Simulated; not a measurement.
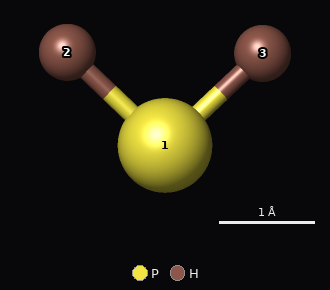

*The input geometry (ball-and-stick view, seen on its broad side; atoms are numbered from 1 in the order of the input).*

Bond lengths as drawn: H–P 1.42 Å.

# Run report: PH₂, geometry relaxation

- system: PH₂, multiplicity 2
- method: r2SCAN/def2-SVP, UKS

Figures and captions count atoms from 1; the log counts them from 0 in places.

## The input
```yaml
crystal:
  periodic: [false, false, false]
  atoms:
    - symbol: P
      position_ang: [0.346000, -0.326500, -0.332800]
    - symbol: H
      position_ang: [-1.005500, -0.663000, -0.057200]
    - symbol: H
      position_ang: [0.028700, 1.023500, -0.636900]
basis:
  gaussian: {orbitals: def2-SVP}
magnetization: {spin_polarized: true, initial_magnetization: 1}
hamiltonian: {xc: {name: r2SCAN}}
relax: {}
```

Launched with:
```bash
dft run in.yaml --threads 1 --pin off --max-ram 3480MiB --events-out events.jsonl --progress --plain --runs-dir runs
```

## The program's output
```
The last accepted step is kept in runs//last_step.txt (removed where the run ends without a failure and the disk answers)
Functional definition: r2SCAN
  name "r2SCAN"
  parameter k0 = 0.174
  parameter k1 = 0.065
  parameter a1 = 4.9479
  exchange = r2scan_x(k0 = k0, k1 = k1, a1 = a1)
  correlation = r2scan_c
323 factors; their error is unknown
mean field evaluation 1: about -9316.0557 eV, gradient 5.3e0 eV
mean field evaluation 2: about -9316.2558 eV, gradient 2.6e0 eV
mean field evaluation 4: about -9316.3025 eV, gradient 6.5e-2 eV
mean field evaluation 8: about -9316.2978 eV, gradient 2.5e-3 eV
mean field -9316.29775322 eV, -342.3676276175 hartree, gradient 4.3e-5 eV, S^2 0.756836; 0 other end points of the search recorded, 0 dependent functions left out
the calculation of the forces begins
reference -9316.29775978 eV, -342.3676278583 hartree; 9, 8 occupied and 19, 20 virtual orbitals, 323 factors
relax step   1: F+E_penalty+E_count = -9316.29775322 eV  Δ(F+E_penalty+E_count) = +0.000e0 eV  max|allowed force component| = 4.369e-1 eV/Å  Δτ_max = 0.0000 Å  (27 SCF iters, accepted)
these checks for a lower state are left out or cut short: starts, cluster_reference, orbital_swaps, neighbouring_geometries, increment
323 factors; their error is unknown
mean field evaluation 16: about -9316.3029 eV, gradient 2.6e-2 eV
mean field -9316.30290053 eV, -342.3678167776 hartree, gradient 8.0e-5 eV, S^2 0.756859; 0 other end points of the search recorded, 0 dependent functions left out
the calculation of the forces begins
reference -9316.30290709 eV, -342.3678170188 hartree; 9, 8 occupied and 19, 20 virtual orbitals, 323 factors
relax step   2: F+E_penalty+E_count = -9316.30290053 eV  Δ(F+E_penalty+E_count) = -5.147e-3 eV  max|allowed force component| = 1.003e-1 eV/Å  Δτ_max = 0.0203 Å  (28 SCF iters, accepted)
these checks for a lower state are left out or cut short: starts, cluster_reference, orbital_swaps, neighbouring_geometries, increment
323 factors; their error is unknown
mean field -9316.30372810 eV, -342.3678471902 hartree, gradient 8.5e-5 eV, S^2 0.756875; 0 other end points of the search recorded, 0 dependent functions left out
the calculation of the forces begins
reference -9316.30373467 eV, -342.3678474316 hartree; 9, 8 occupied and 19, 20 virtual orbitals, 323 factors
relax step   3: F+E_penalty+E_count = -9316.30372810 eV  Δ(F+E_penalty+E_count) = -8.276e-4 eV  max|allowed force component| = 2.190e-3 eV/Å  Δτ_max = 0.0101 Å  (29 SCF iters, accepted)
323 factors; their error is unknown
mean field evaluation 32: about -9316.3036 eV, gradient 9.0e-2 eV
```

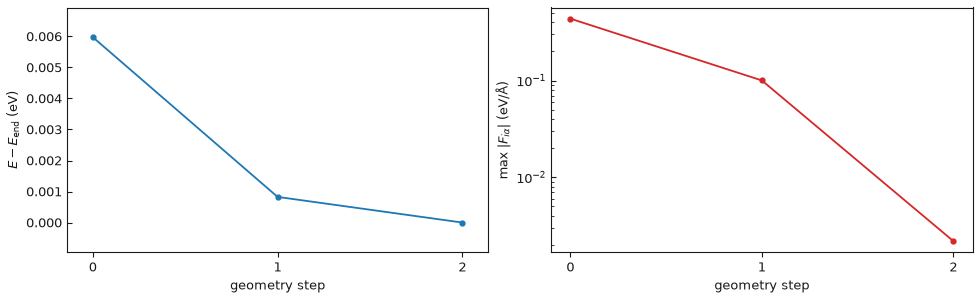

*Progress of the relaxation, step by step (the first geometry is step 0 here and step 1 in the log).*

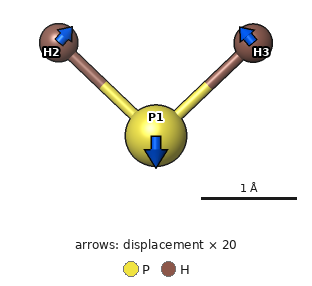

*The starting structure with the displacements as blue arrows, magnified 20 times (ball-and-stick view, seen on its broad side). The two geometries are laid on each other by the best rigid fit.*

After 2 geometry steps the energy has fallen by 0.006 eV. Largest force component: 0.44 eV/Å at the start, 0.0022 eV/Å at the end. The largest move after the best rigid fit is that of P1, 0.018 Å. By element the largest moves are P 0.018 Å, H 0.012 Å. Among the contacts that change: P1–H2 1.420 → 1.433 Å. (Atoms are counted from 1 in the order of the input.)

```
mean field -9316.30372810 eV, -342.3678471902 hartree, gradient 8.5e-5 eV, S^2 0.756875; 1 other end points of the search recorded, 0 dependent functions left out
the calculation of the forces begins
reference -9316.30373467 eV, -342.3678474316 hartree; 9, 8 occupied and 19, 20 virtual orbitals, 323 factors
Total energy: -9316.30373467 eV, -342.3678474316 hartree
Atom 0 at     0.361242    -0.335768    -0.332537 Å, force     0.000434    -0.000270     0.000009 eV/Å
Atom 1 at    -1.009319    -0.652176    -0.059460 Å, force     0.001047     0.002190    -0.000711 eV/Å
Atom 2 at     0.017277     1.021945    -0.634903 Å, force    -0.001481    -0.001920     0.000702 eV/Å
Dipole moment:    -0.155859     0.094660    -0.002663 e Å
```

## Trajectory as extended XYZ (Å, eV, eV/Å), 3 frames, from step=1 to step=3
```
3
Properties=species:S:1:pos:R:3:forces:R:3 step=1 energy=-9316.29775
P     0.3460   -0.3265   -0.3328    0.4369  -0.2659   0.0076
H    -1.0055   -0.6630   -0.0572   -0.2770   0.0371   0.0291
H     0.0287    1.0235   -0.6369   -0.1599   0.2288  -0.0367
3
Properties=species:S:1:pos:R:3:forces:R:3 step=2 energy=-9316.30290
P     0.3634   -0.3371   -0.3325    0.0631  -0.0385   0.0011
H    -1.0054   -0.6433   -0.0623   -0.0812  -0.0618   0.0273
H     0.0112    1.0144   -0.6321    0.0181   0.1003  -0.0284
3
Properties=species:S:1:pos:R:3:forces:R:3 step=3 energy=-9316.30373
P     0.3612   -0.3358   -0.3325    0.0004  -0.0003   0.0000
H    -1.0093   -0.6522   -0.0595    0.0010   0.0022  -0.0007
H     0.0173    1.0219   -0.6349   -0.0015  -0.0019   0.0007
```

## Results in brief

| quantity | value |
| --- | --- |
| outcome | converged |
| total energy | −342.367847 hartree |
| basis functions | 28 |
| largest force | 0.003 eV/Å |
| ⟨S²⟩ | 0.757 |
| SCF solution under orbital rotations | stable |
| dipole moment | 0.88 D |
| hardware | 1 thread of Arm Neoverse V1, 24 GiB of memory available, shared host |
| wall time | 3.9 s |
| peak memory | 0.1 GiB |
